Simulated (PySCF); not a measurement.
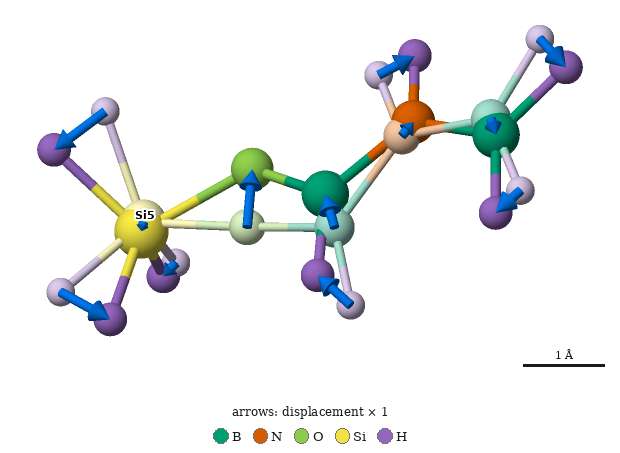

A relaxation of B2SiNH7O. The starting structure is drawn faded, the final one solid; blue arrows show the displacements, at their true length. The two geometries are superimposed by the best rigid fit.

The picture is a ball-and-stick view, seen at a tilt.

The start comes from GFN2-xTB. Its atoms were then displaced at random by about 0.01 Å.

The calculation used PBE0-D3(BJ)/def2-SVP geometry optimisation, gas phase in PySCF 2.14.0, density-fitted response routines. 

### What happened in the run?

The atom that moves furthest after the best rigid fit is an H atom (0.80 Å). By element the largest moves are H 0.80 Å, O 0.79 Å, B 0.47 Å, N 0.23 Å, Si 0.12 Å. Some distances before and after: O–Si 1.569 → 1.675 Å, H–Si 1.446 → 1.490 Å, B–H 1.168 → 1.210 Å, B–N 1.373 → 1.409 Å. Bond angles that change, for instance: B–O–Si 176.3° → 132.6°, O–Si–H 105.4° → 108.8°, H–Si–H 112.9° → 109.7°. The energy falls by 0.404 eV in 15 geometry steps.

Run time: the PBE0-D3(BJ)/def2-SVP geometry optimisation behind this (12 atoms in its input) took 69 s on one thread of Arm Neoverse V1, with a peak memory of 0.44 GiB. The host was shared with other jobs, which can slow a run.
